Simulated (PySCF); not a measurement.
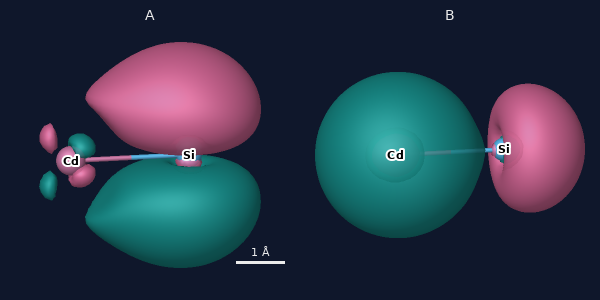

CdSi (triplet). Two frontier α-spin orbitals, each drawn at the value that holds 80 % of its norm (teal and pink are the two phases), in no order; of a degenerate pair one member is drawn.

These are results of PBE0/x2c-TZVPPall, spin-free X2C-1e, Gaussian nucleus, at a bond length of 2.573 Å in PySCF, not measurements.

Q: Label each orbital by symmetry, say whether it is occupied, and order them by energy.

A: Orbital B: σ, occupied in this spin, −7.23 eV; shared between the atoms (Cd 65 %, Si 35 %).
Orbital A: π, occupied in this spin, −5.24 eV; mainly on Si (90 %).
